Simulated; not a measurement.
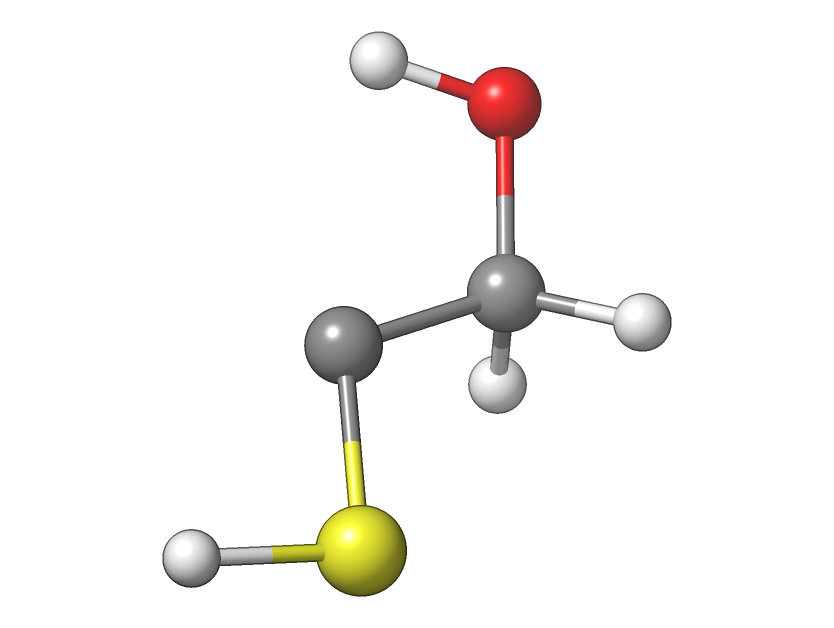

Colours: carbon grey, oxygen red, sulfur yellow, hydrogen white.

The geometry was computed by an optimisation with PBE0-D4/def2-TZVP. No frequency run is at hand to confirm it as a minimum.

**Which formula does it have?**

C₂H₄OS, 8 atoms: 2 carbon, 4 hydrogen, 1 oxygen and 1 sulfur.

**Count the bonded pairs by element.**

2 C–H, 1 C–C, 1 S–H, 1 C–O, 1 O–H, 1 C–S. Sticks follow a distance rule.

Time and hardware: the PBE0-D4/def2-TZVP run behind this (8 atoms in its input) took 34 s on 2 threads of Arm Neoverse V2. The host was shared, and the program was a development build.
